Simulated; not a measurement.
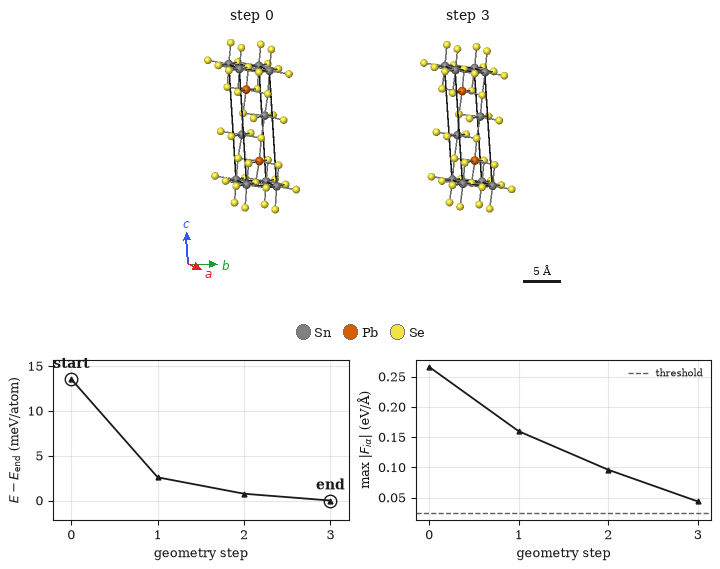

First and last geometry of a relaxation of a crystal of Sn₃Pb₂Se₅ (a generated structure, set up in P1) (coarse preliminary run), with the history of the run. Style: ball-and-stick. Shown: the cell of the calculation, slightly off an axis.

All numbers below come from an electronic-structure code, DFT PBE, scalar-relativistic, plane waves, PAW.

Input file:
```yaml
crystal:
  lattice:
    - [0.0269446279, -4.3219167828, -0.1089638159]
    - [4.3875332642, -0.0269446279, 0.0632202916]
    - [-1.9837870563, 2.5595629144, 15.5801394677]
  atoms:
    - { symbol: Sn, position: [0.1945397677, 0.223816091, 0.4028452675] }
    - { symbol: Sn, position: [0.8105615897, 0.8144645802, 0.6038748904] }
    - { symbol: Sn, position: [1.0049409197, 0.999384561, 1.0023404578] }
    - { symbol: Pb, position: [0.6142632377, 0.6061638227, 0.1987983971] }
    - { symbol: Pb, position: [0.4018927255, 0.3905644231, 0.8047171946] }
    - { symbol: Se, position: [0.6786865052, 0.7000485684, 0.4012707855] }
    - { symbol: Se, position: [0.3001108036, 0.2714069397, 0.5930781018] }
    - { symbol: Se, position: [0.9183404045, 0.9308211442, 0.7974857475] }
    - { symbol: Se, position: [0.4852718494, 0.4828754805, 0.003599279] }
    - { symbol: Se, position: [0.091392197, 0.0804543892, 0.1919898789] }
basis:
  ecutwfc: 420
kpoints:
  mp_grid: { grid: [6, 6, 6] }
hamiltonian:
  xc: pbe
scf:
  occupations: { method: gaussian, width: 0.2 }
  lower_state_search: "off"
output:
  forces: true
  stress: true
  eigenvalues: true
relax:
  adjacent_minimum: "off"
  f_tol: 0.025
  max_steps: 60
  cell: { stress_tol: 0.25 }
```

Launched with:
```bash
dft run input.yaml --threads 4 --pin off --max-ram 8192MiB --backend cpu --events-out ev --progress --plain --runs-dir out
```

### Did the run converge, and what did it change?

The run was cut off at its time limit before the relaxation converged, so the last structure is only a point on the way. The largest move relative to the cell is that of Se8, 0.16 Å roughly along [−2 −3 0]. By element the largest moves are Se 0.16 Å, Sn 0.09 Å, Pb 0.09 Å. The drawn cell changes as follows: a 4.323 → 4.334 Å (+0.2 %), b 4.388 → 4.344 Å (−1.0 %), c 15.913 → 15.653 Å (−1.6 %), α 96.4° → 97.7°, β 100.7° → 97.8°, γ 89.3° → 89.9°; the volume changes by −1.9 %. Some distances before and after: Pb5–Se8 3.302 → 3.086 Å, Pb5–Se8 (another image) 2.901 → 3.061 Å, Pb4–Se10 3.228 → 3.118 Å, Pb4–Se6 3.162 → 3.063 Å. Bond angles that change, for instance: Se6–Pb4–Se10 87.1° → 93.5°, Se8–Sn3–Se9 94.0° → 87.6°, Sn1–Se6–Pb4 85.6° → 91.4°. The space group stays P1 (No. 1). The energy falls by 13.5 meV per atom in 3 geometry steps. The largest force component goes from 0.27 to 0.044 eV/Å. The pressure goes from −0.73 to −0.02 GPa. The run took 9.6 min on 4 threads of Intel(R) Xeon(R) Processor @ 2.50GHz (Skylake/Cascade Lake), with other jobs on the host, peak memory 2.3 GiB.
